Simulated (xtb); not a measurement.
**Run report: C$_{2}$H$_{7}$BSi$_{2}$, geometry relaxation (part 1 of 3)**

C$_{2}$H$_{7}$BSi$_{2}$, computed with GFN1-xTB (xtb 6.7.1 later snapshot).

The geometry comes from this level: GFN2-xTB.

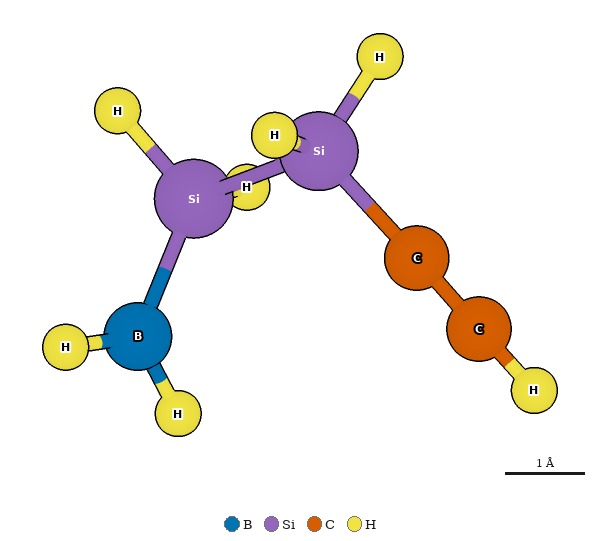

Fig. 1: The starting structure (ball-and-stick view, seen at a tilt). Bond lengths as drawn: B–H 1.17 Å, B–Si 1.93 Å, C–C 1.20 Å, C–H 1.05 Å, C–Si 1.85 Å, H–Si 1.47 to 1.48 Å and Si–Si 2.34 Å.

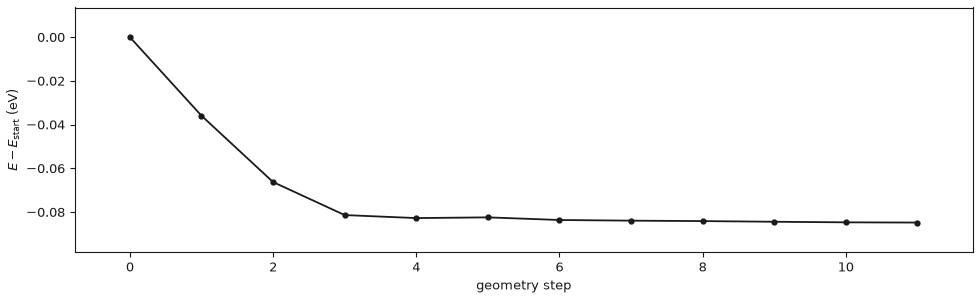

Fig. 2: Progress of the relaxation, step by step (steps are counted from 0).

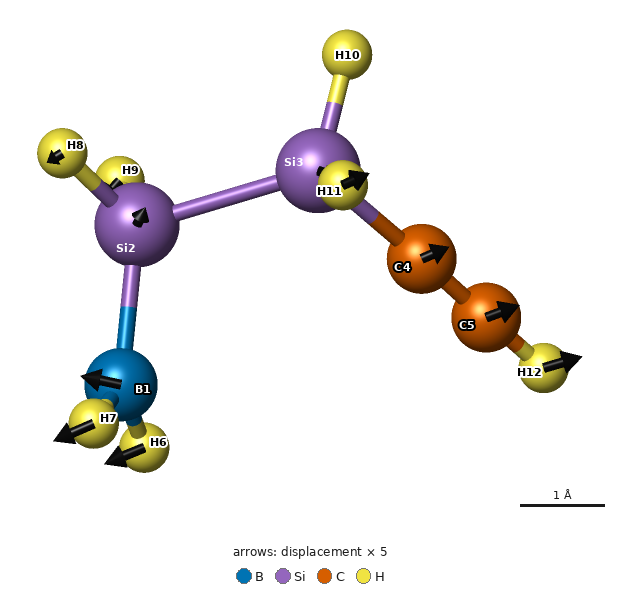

Fig. 3: The starting structure with the displacements as black arrows, magnified 5 times (ball-and-stick view, seen at a tilt). The two geometries are laid on each other by the best rigid fit. Over 11 geometry steps the energy falls by 0.085 eV. The largest moves after the best rigid fit, 0.11 Å, are those of H6 and H7. Largest moves by element: H 0.11 Å, B 0.10 Å, C 0.09 Å, Si 0.05 Å. Distances before and after: B1–Si2 1.934 → 1.968 Å, B1–H6 1.171 → 1.201 Å, C4–C5 1.202 → 1.214 Å, Si2–H8 1.477 → 1.466 Å. Among the angles that change: B1–Si2–H9 116.6° → 111.1°, H6–B1–H7 116.7° → 111.3°, B1–Si2–H8 116.5° → 111.7°. (Atoms are counted from 1 in the order of the input.)

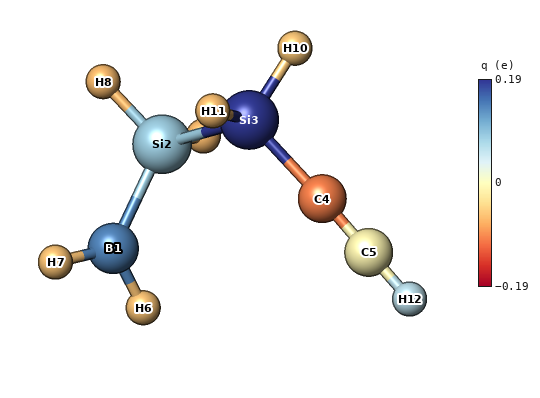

Fig. 4: Mulliken charges, as the colour of each atom (ball-and-stick view, seen at a tilt; atoms are numbered from 1 in the order of the input). By element: B +0.14, Si +0.08 to +0.19, C −0.10 to −0.01 and H −0.06 to +0.06 e.

The input that produced these results follows, with the program's output.

### Input file (struc.xyz)
```
12

B     -1.91837000     0.08397000     1.11159000
Si    -0.11739000    -0.52601000     1.46465000
Si     1.02088000    -0.81051000    -0.55953000
C      0.86937000     0.72509000    -1.58061000
C      0.75313000     1.74261000    -2.21074000
H     -2.17039000     1.22325000     1.00960000
H     -2.79467000    -0.66778000     0.91457000
H      0.01466000    -1.82328000     2.15910000
H      0.73278000     0.36066000     2.28269000
H      2.46430000    -1.04826000    -0.42246000
H      0.48154000    -1.89059000    -1.40058000
H      0.66416000     2.63085000    -2.76827000
```

Command:
```bash
xtb struc.xyz -o --gfn 1 | tee out.txt
```

### The program's output
```
* xtb version 6.7.1
   ID    Z sym.   atoms
    1    5 B      1
    2   14 Si     2, 3
    3    6 C      4, 5
    4    1 H      6-12

           -------------------------------------------------
          |                Calculation Setup                |
           -------------------------------------------------

          program call               : xtb struc.xyz -o --gfn 1
          coordinate file            : struc.xyz
          omp threads                :                     1

           -------------------------------------------------
          |                 G F N 1 - x T B                 |
           -------------------------------------------------

      * Hamiltonian:
        H0-scaling (s, p, d)           1.850000    2.250000    2.000000
        zeta-weighting                 0.000000
      * Dispersion:
        s8                             2.400000
        a1                             0.630000
        a2                             5.000000
        s9                             0.000000
      * Repulsion:
        kExp                           1.500000
        rExp                           1.000000
      * Coulomb:
        alpha                          2.000000
        third order                    atomic
        anisotropic                    false
      * Halogen bond correction:
        rad-scale                      1.300000
        damping                        0.440000

          ...................................................
          :                      SETUP                      :
          :.................................................:
          :  # basis functions                  46          :
          :  # atomic orbitals                  44          :
          :  # shells                           26          :
          :  # electrons                        26          :
          :  # halogen bonds                     0          :
          :  max. iterations                   250          :
          :  Hamiltonian                  GFN1-xTB          :
          :  restarted?                      false          :
          :  GBSA solvation                  false          :
          :  PC potential                    false          :
          :  electronic temp.          300.0000000     K    :
          :  accuracy                    1.0000000          :
          :  -> integral cutoff          0.2500000E+02      :
          :  -> integral neglect         0.1000000E-07      :
          :  -> SCF convergence          0.1000000E-05 Eh   :
          :  -> wf. convergence          0.2000000E-04 e    :
          :  Broyden damping             0.4000000          :
          :  net charge                          0          :
          :  unpaired electrons                  0          :
          ...................................................

 iter      E             dE          RMSdq      gap      omega  full diag
   1    -13.1736621 -0.131737E+02  0.752E+00    2.35       0.0  T
   2    -13.2000576 -0.263955E-01  0.443E+00    2.18       1.0  T
   3    -13.1990522  0.100538E-02  0.900E-01    1.89       1.0  T
   4    -13.2035911 -0.453889E-02  0.348E-01    1.95       1.0  T
   5    -13.2041163 -0.525195E-03  0.722E-02    2.04       1.0  T
   6    -13.2041652 -0.488744E-04  0.951E-03    2.01       3.0  T
   7    -13.2041658 -0.642635E-06  0.308E-03    2.01       9.4  T
   8    -13.2041658 -0.668163E-08  0.931E-04    2.01      31.0  T
   9    -13.2041658 -0.334404E-08  0.253E-04    2.01     114.1  T
  10    -13.2041658 -0.356490E-09  0.363E-05    2.01     795.8  T
  11    -13.2041658 -0.885869E-11  0.740E-06    2.01    3901.0  T

   *** convergence criteria satisfied after 11 iterations ***

         #    Occupation            Energy/Eh            Energy/eV
      -------------------------------------------------------------
         1        2.0000           -0.6586500             -17.9228
       ...           ...                  ...                  ...
         7        2.0000           -0.4866454             -13.2423
         8        2.0000           -0.4830169             -13.1436
         9        2.0000           -0.4746015             -12.9146
        10        2.0000           -0.4702562             -12.7963
        11        2.0000           -0.4645348             -12.6406
        12        2.0000           -0.4451966             -12.1144
        13        2.0000           -0.4107085             -11.1759 (HOMO)
        14                         -0.3368241              -9.1655 (LUMO)
        15                         -0.2650189              -7.2115
        16                         -0.2581400              -7.0243
        17                         -0.2345477              -6.3824
        18                         -0.2226659              -6.0590
       ...                                ...                  ...
        44                          1.5376276              41.8410
      -------------------------------------------------------------
                  HL-Gap            0.0738844 Eh            2.0105 eV
             Fermi-level           -0.3737663 Eh          -10.1707 eV

 SCC (total)                   0 d,  0 h,  0 min,  0.017 sec
 SCC setup                      ...        0 min,  0.000 sec (  0.712%)
 Dispersion                     ...        0 min,  0.000 sec (  0.327%)
 classical contributions        ...        0 min,  0.000 sec (  0.080%)
 integral evaluation            ...        0 min,  0.004 sec ( 21.166%)
 iterations                     ...        0 min,  0.006 sec ( 34.148%)
 molecular gradient             ...        0 min,  0.007 sec ( 41.870%)
 printout                       ...        0 min,  0.000 sec (  1.597%)

         :::::::::::::::::::::::::::::::::::::::::::::::::::::
         ::                     SUMMARY                     ::
         :::::::::::::::::::::::::::::::::::::::::::::::::::::
         :: total energy             -12.978083432854 Eh    ::
         :: gradient norm              0.044042586330 Eh/a0 ::
         :: HOMO-LUMO gap              2.010495775206 eV    ::
         ::.................................................::
         :: SCC energy               -13.204165847409 Eh    ::
         :: -> electrostatic           0.007416770129 Eh    ::
         :: repulsion energy           0.230699957963 Eh    ::
         :: dispersion energy         -0.004617543408 Eh    ::
         :: halogen bond corr.         0.000000000000 Eh    ::
         :: add. restraining           0.000000000000 Eh    ::
         :: total charge               0.000000000000 e     ::
         :::::::::::::::::::::::::::::::::::::::::::::::::::::

      -----------------------------------------------------------
     |                   =====================                   |
     |                        A N C O P T                        |
     |                   =====================                   |
     |               Approximate Normal Coordinate               |
     |                Rational Function Optimizer                |
      -----------------------------------------------------------

          ...................................................
          :                      SETUP                      :
          :.................................................:
          :   optimization level            normal          :
          :   max. optcycles                   200          :
          :   ANC micro-cycles                  20          :
          :   degrees of freedom                30          :
          :.................................................:
          :   RF solver                   davidson          :
          :   write xtbopt.log                true          :
          :   linear?                        false          :
          :   energy convergence         0.5000000E-05 Eh   :
          :   grad. convergence          0.1000000E-02 Eh/α :
          :   maximum RF displ.          1.0000000          :
          :   Hlow (freq-cutoff)         0.1000000E-01      :
          :   Hmax (freq-cutoff)         5.0000000          :
          :   S6 in model hess.         20.0000000          :
          ...................................................

generating ANC from exact Hessian ...
Using Lindh-Hessian (1995)
 Shifting diagonal of input Hessian by    1.0249204434419084E-002
 Lowest  eigenvalues of input Hessian
    0.010000    0.000000    0.000000    0.000000    0.000000    0.000000
    0.000000    0.010291    0.010430    0.010644    0.010684    0.011453
    0.012386    0.013424    0.014700    0.018271    0.019333    0.026389
 Highest eigenvalues
    0.564887    0.591634    0.798909    0.834225    0.842466    2.399471

........................................................................
.............................. CYCLE    1 ..............................
........................................................................

 iter      E             dE          RMSdq      gap      omega  full diag
   1    -13.2041658 -0.132042E+02  0.150E-06    2.01       0.0  T
   2    -13.2041658  0.195399E-13  0.795E-07    2.01   36325.2  T
   3    -13.2041658 -0.301981E-13  0.188E-07    2.01  100000.0  T
     SCC iter.                  ...        0 min,  0.002 sec
     gradient                   ...        0 min,  0.007 sec
 * total energy  :   -12.9780834 Eh     change       -0.1616485E-12 Eh
   gradient norm :     0.0440426 Eh/α   predicted     0.0000000E+00 (-100.00%)
   displ. norm   :     0.3738243 α      lambda       -0.6856967E-02
   maximum displ.:     0.2625321 α      in ANC's #10, #12, #7, ...

........................................................................
.............................. CYCLE    2 ..............................
........................................................................

 iter      E             dE          RMSdq      gap      omega  full diag
   1    -13.1905179 -0.131905E+02  0.150E-01    2.18       0.0  T
   2    -13.1906905 -0.172532E-03  0.865E-02    2.23       1.0  T
   3    -13.1906948 -0.437165E-05  0.422E-02    2.24       1.0  T
   4    -13.1907013 -0.647571E-05  0.164E-02    2.24       1.8  T
   5    -13.1907022 -0.924908E-06  0.396E-03    2.24       7.3  T
   6    -13.1907023 -0.342773E-07  0.103E-03    2.24      28.1  T
   7    -13.1907023 -0.658135E-09  0.361E-04    2.24      79.9  T
   8    -13.1907023 -0.416215E-09  0.387E-05    2.24     746.6  T
   9    -13.1907023 -0.250644E-11  0.517E-06    2.24    5581.5  T
     SCC iter.                  ...        0 min,  0.004 sec
     gradient                   ...        0 min,  0.007 sec
 * total energy  :   -12.9794038 Eh     change       -0.1320350E-02 Eh
   gradient norm :     0.0205356 Eh/α   predicted    -0.3907594E-02 ( 195.95%)
   displ. norm   :     0.3097826 α      lambda       -0.4664396E-02
   maximum displ.:     0.2030955 α      in ANC's #9, #10, #17, ...

........................................................................
.............................. CYCLE    3 ..............................
........................................................................
```

Run time: the xtb run behind this (12 atoms in its input) took 0.22 s of wall time on one thread of Arm Neoverse N1. The host was shared with other jobs.
